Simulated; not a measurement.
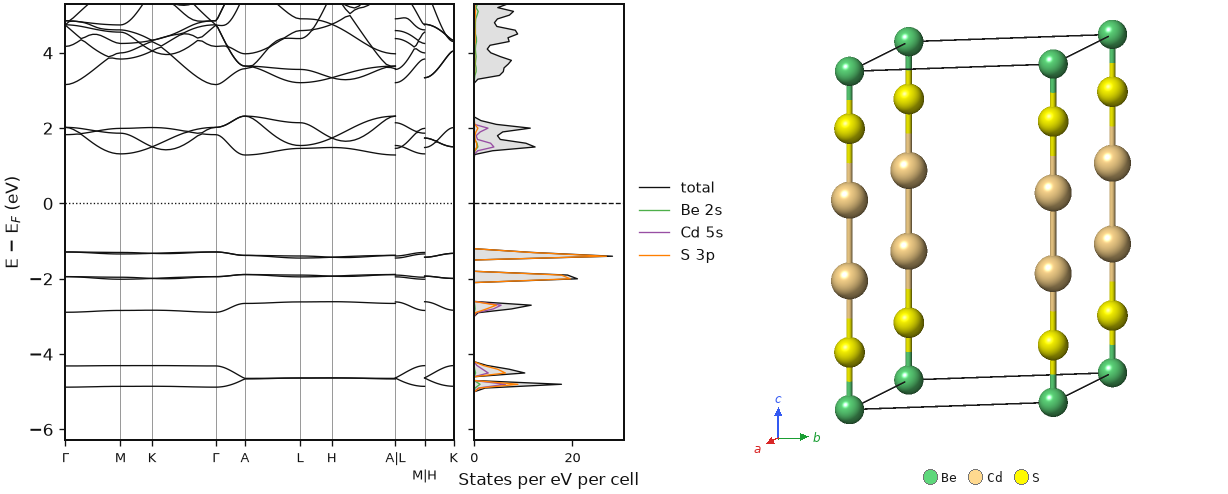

Band structure and density of states, beside the structure. Energies are counted from the Fermi level. The partial curves are projected on Löwdin-orthogonalised atomic shells; they sum to less than the total at higher energies, where shells without a projector contribute.

Structure: BeCd₂S₂, space group P6/mmm (No. 191), 5 atoms in the cell; a = 6.72 Å, b = 6.72 Å, c = 10.97 Å, α = 90.00°, β = 90.00°, γ = 120.00°.

DFT PBE, scalar-relativistic, plane waves, PAW, no spin polarisation, 6×6×2 k mesh, 420 eV cutoff.

**What does the band structure say about the gap?**

The material is gapped. The gap along this path is 2.58 eV, from the valence-band top at Γ to the conduction-band bottom at A; the smallest direct gap, at M, is only slightly larger at 2.62 eV.

**What are the direct gaps at H, K and Γ?**

The direct gaps are 2.91 eV at H, 2.83 eV at K and 3.12 eV at Γ.

The structure is an invented one, so it need not be a known or stable phase.

Timing: the PBE single point behind this (5 atoms in its input) took 2.1 min of wall time on one thread of Intel Xeon Platinum 8259CL (Skylake/Cascade Lake), with a peak memory of 1.3 GiB. The host was shared, so the time is rough. The program was a development build.
